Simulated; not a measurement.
Single-point calculation, with input and output: NaTlS₂

The run: single-point calculation of NaTlS₂ (P3m1, 4 atoms in the cell). Method and program: DFT, LDA, plane waves, PAW.

The structure was built on a prototype by a generator; it need not be a known phase. The run did not end well. The geometry comes from this level: r2SCAN. Figures and captions count atoms from 1; the log counts them from 0 in places.

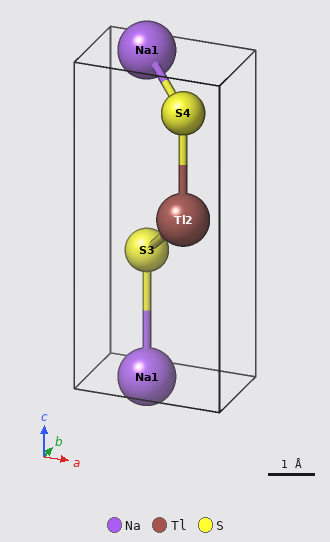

Fig. 1: The input geometry (ball-and-stick view of the cell of the calculation, seen slightly off an axis; atoms are numbered from 1 in the order of the input). Near neighbours in the crystal (not all of them lie inside the picture): Na has 4 S at 2.63 to 2.85 Å; Tl has 4 S at 2.39 to 2.69 Å; S has 1 Na at 2.85 Å and 3 Tl at 2.69 Å; S has 3 Na at 2.63 Å and 1 Tl at 2.39 Å.

Input
```yaml
crystal:
  lattice:
    - [4.2311230403, 0.0, 0.0]
    - [-2.1155615202, 3.6642600395, 0.0]
    - [0.0, 0.0, 7.3361961387]
  atoms:
    - { symbol: Na, position: [0.3333333333, 0.6666666667, -0.0114881668] }
    - { symbol: Tl, position: [0.6666666667, 0.3333333333, 0.5296057469] }
    - { symbol: S, position: [0.3333333333, 0.6666666667, 0.3763231483] }
    - { symbol: S, position: [0.6666666667, 0.3333333333, 0.8555592716] }
kpoints:
  mp_grid: { grid: [6, 6, 2] }
hamiltonian:
  xc: lda
scf:
  occupations: { method: fermi_dirac, width: 0.02 }
output:
  optics:
    e_range: [0, 10]
    de: 0.1
    sigma: 0.03
    scissors: -3
    scheme: fermi_dirac
    drude_damping: 0.2
    bands: { spectra_wanted_up_to: 10 }
```

Machine: 4 threads of Arm Neoverse V1, 24 GiB of memory available, shared host.

Launched with:
```bash
dft run input.yaml --threads 4 --pin off --max-ram 3686MiB --backend cpu --events-out ev --progress --plain --runs-dir out
```

What the program printed
```
Engine: dft, aarch64-unknown-linux-gnu
Pseudopotentials: kind: paw
Pseudopotential: Na, paw, valence charge 9, recommended cutoff 420 eV (normal), Na.paw
Pseudopotential: Tl, paw, valence charge 13, recommended cutoff 420 eV (normal), Tl.paw
Pseudopotential: S, paw, valence charge 6, recommended cutoff 420 eV (normal), S.paw
Functional definition: SPW92
  exchange = slater_x
  correlation = pw_c
Crystal: 4 atoms, lattice volume = 113.740 Å³
Basis set: ecut = 420 eV, 2251 PW (Γ)
Bands: 21, of which v1, the nominal top of the filled ones, is band 17 counted from 1 (16 counted from 0)
Symmetry: 6 space group operations
Space group: P3m1 (ITA 156), of the structure as read, at distance tolerance 4.8e-5 Å
k-points: 14 of 72 (time reversal used)
Non-local potential: Na, projectors of the file, l = 0: 3, l = 1: 2, l = 2: 1
Non-local potential: Tl, projectors of the file, l = 0: 2, l = 1: 2, l = 2: 2, l = 3: 1
Non-local potential: S, projectors of the file, l = 0: 2, l = 1: 2, l = 2: 2
PAW form: soft (Blöchl's): semilocal exchange-correlation on the pseudo side does not see the compensation charge
PAW frozen core: Na, regenerated for the run's functional, and the local potential with it (the file was generated under x = pbe(κ = 0.804, μ = 0.2195149727645171), c = pbe(β = 0.06672455060314922))
PAW frozen core: Tl, regenerated for the run's functional, and the local potential with it (the file was generated under x = pbe(κ = 0.804, μ = 0.2195149727645171), c = pbe(β = 0.06672455060314922))
PAW frozen core: S, regenerated for the run's functional, and the local potential with it (the file was generated under x = pbe(κ = 0.804, μ = 0.2195149727645171), c = pbe(β = 0.06672455060314922))
PAW one-centre angular grid: Na, 110 points (default); XC on 64 Gauss nodes
PAW one-centre angular grid: Tl, 590 points (default); XC on 64 Gauss nodes
PAW one-centre angular grid: S, 110 points (default); XC on 64 Gauss nodes
Initial density: superposition of atomic densities (neutral atoms: chi_scale 0, normalization atom), corrected by the library's trained network
Initial wavefunctions: pseudopotential atomic-orbital guess
Functional: x = slater, c = lda
SCF iter   1: F=—  HF=-14353.979898 eV  |F-HF|=—  |Δ(HF+E_count)|=         —  Δρ=6.29e-3  dr2=5.24e-2  ethr=1.77e-3  ⟨swp⟩=6.5  Hψ=1550  notcnv=0
preconditioner: auto → LDOS  [insulator: Δε(μ)=0.404 eV  Ē_g=11.011 eV  σ=0.020 eV  W_gap=0.74  n_scr=22 (ndim 8)  ℏωp=17.8 eV  f_vac=0.113  D(μ)=1.13/eV (n_scr^D=2)  ε∞_Penn≈3.6  β→1.0]
SCF iter   2: F=—  HF=-14353.973419 eV  |F-HF|=—  |Δ(HF+E_count)|=   6.48e-3  Δρ=4.61e-3  dr2=4.11e-2  ethr=1.54e-4  ⟨swp⟩=3.0  Hψ=747  notcnv=0
SCF iter   3: F=—  HF=-14353.961556 eV  |F-HF|=—  |Δ(HF+E_count)|=   1.19e-2  Δρ=9.33e-4  dr2=2.80e-3  ethr=1.21e-4  ⟨swp⟩=2.9  Hψ=602  notcnv=0
SCF iter   4: F=—  HF=-14353.960900 eV  |F-HF|=—  |Δ(HF+E_count)|=   6.56e-4  Δρ=2.87e-4  dr2=1.23e-4  ethr=8.25e-6  ⟨swp⟩=2.0  Hψ=425  notcnv=0
SCF iter   5: F=—  HF=-14353.960874 eV  |F-HF|=—  |Δ(HF+E_count)|=   2.62e-5  Δρ=1.00e-4  dr2=1.37e-5  ethr=3.61e-7  ⟨swp⟩=3.0  Hψ=533  notcnv=0
SCF iter   6: F=—  HF=-14353.960871 eV  |F-HF|=—  |Δ(HF+E_count)|=   2.34e-6  Δρ=4.35e-5  dr2=2.24e-6  ethr=4.02e-8  ⟨swp⟩=3.0  Hψ=473  notcnv=0
SCF iter   7: F=—  HF=-14353.960870 eV  |F-HF|=—  |Δ(HF+E_count)|=   1.53e-6  Δρ=6.07e-6  dr2=2.19e-8  ethr=6.60e-9  ⟨swp⟩=3.0  Hψ=519  notcnv=0
SCF iter   8: F=—  HF=-14353.960870 eV  |F-HF|=—  |Δ(HF+E_count)|=   1.49e-8  Δρ=1.56e-6  dr2=2.61e-9  ethr=6.44e-11  ⟨swp⟩=2.0  Hψ=463  notcnv=0
SCF iter   9: F=—  HF=-14353.960870 eV  |F-HF|=—  |Δ(HF+E_count)|=  2.26e-10  Δρ=3.46e-7  dr2=1.23e-10  ethr=7.66e-12  ⟨swp⟩=2.0  Hψ=513  notcnv=0
SCF iter  10: F=-14353.960870 eV  HF=-14353.960870 eV  |F-HF|=1.82e-12  |Δ(HF+E_count)|=  5.28e-11  Δρ=7.38e-8  dr2=5.19e-12  ethr=1.00e-12  ⟨swp⟩=1.8  Hψ=822  notcnv=0
SCF 1 converged in 10 iterations: F = -14353.960870 eV  dr2 = 5.19e-12
  greatest PAW one-centre occupation: 0.999 electrons in one spin orbital (limit 2), on the Na atom at site 0 (counted from 0), in its partial waves of l = 0
```

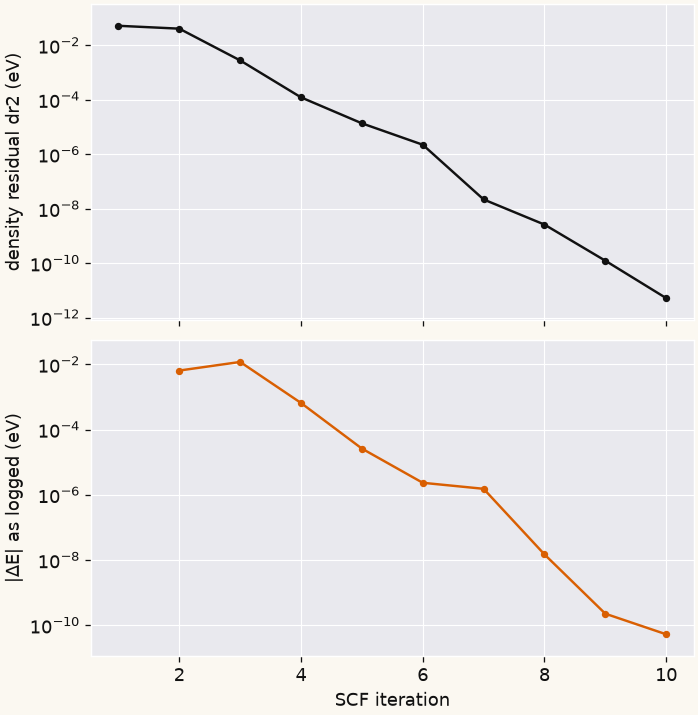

Fig. 2: Convergence of the self-consistent field: density residual dr2 and size of the energy change against the SCF iteration. The residual falls at every step. The field converged; the run failed or was cut off later.

```
NSCF: frozen V_eff on 14 k-points
SCF converged after 10 iterations
Free energy (F): -14353.960870 eV
Harris-Foulkes:  -14353.960870 eV  (|F-HF|=1.82e-12)
Internal energy: -14353.959260 eV  (E = F + TS)
E sigma→0 (E₀):  -14353.960065 eV
Entropy (-TS):   -0.001610 eV (-0.402 meV/atom)
Fermi energy:    3.248912 eV
--- Per-component energies (eV) ---
  E_band       = -303.898429
  E_kinetic    = 669.554080
  E_local      = -2969.239360  (includes V_loc(G=0)·N_el)
  E_nonlocal   = 498.001605
  E_hartree    = 1097.965965
  E_xc         = -455.758713
  E_vxc        = -363.637291  (∫ρ·V_xc dr)
  E_paw        = -11255.727263  (= ΣΔE_a)
  E_vpaw       = -334.509397  (= ΣTr[D̂ρ^β])
  E_aug_tail   = 0.000020  (compensation charges beyond the density's cutoff)
  E_ewald      = -1939.061318
  E_core_change = 0.305724  (= ΣΔE_core)
  E_smearing   = -0.001610  (= −TS)
  E_closure    = 0.000000  (closes the sum)
  Σ components = -14353.960870   (vs F -14353.960870, Δ=0.00e0)
--- Band table (eV; the first three rows and the last of 14) ---
  k-point 0: bands = ["-46.2811", "-18.8058", "-18.7988", "-18.7988", "-9.3808", "-8.8449", "-7.8194", "-7.8194", "-7.6594", "-7.6594", "-6.7387", "-1.9505", "1.8003", "1.8003", "2.2910", "2.7897", "3.2276", "3.2276", "7.2592", "8.4274", "8.4274"]
  k-point 1: bands = ["-46.2811", "-18.8058", "-18.7988", "-18.7988", "-9.3696", "-8.8317", "-7.8194", "-7.8194", "-7.6594", "-7.6594", "-6.8140", "-1.7171", "1.4821", "1.8117", "1.8117", "3.2148", "3.2148", "3.5568", "7.4260", "8.3603", "8.3603"]
  k-point 2: bands = ["-46.2811", "-18.8057", "-18.8019", "-18.7995", "-9.3493", "-8.8221", "-7.7999", "-7.7095", "-7.6568", "-7.6512", "-6.6891", "-2.0122", "0.8361", "1.5752", "2.1713", "2.6575", "3.1748", "3.8829", "7.4151", "8.1747", "8.7290"]
  k-point 13: bands = ["-46.2808", "-18.8115", "-18.8058", "-18.8031", "-9.2882", "-8.7348", "-7.7910", "-7.6627", "-7.6395", "-6.8436", "-6.6661", "-2.9192", "0.0060", "0.9301", "1.3613", "2.1601", "2.4391", "5.0871", "7.5889", "8.1046", "8.5941"]
Error: optics analysis refused: output.optics.scissors = -3 eV cannot be applied: band 16 at k-point 0 (solve channel 0) holds f = 1.487e0 (where the SCF narrowed its smearing, at scf.occupations.width as typed), while an insulator holds g_s = 2 up to the highest filled band and none above it, so the state has no one set of filled bands for the shift to part from the empty ones. If a smearing fills the bands of a crystal with a gap, narrow scf.occupations.width until they fill whole; or set output.optics.scissors to 0; or drop output.optics
```

Outcome

- outcome: ended with an error
- space group (tolerance 0.01 Å): P3m1 (156)
- electrons treated: 34
- free energy: −14353.9609 eV
- Fermi energy: 3.249 eV
- wall time: 3.6 s (CPU time 12 s)
- peak memory: 0.42 GiB

Diagnosis

Some settings of this run were drawn to be unusual or wrong. The run ended with an error. Notes on the run: an analysis step after the SCF failed.
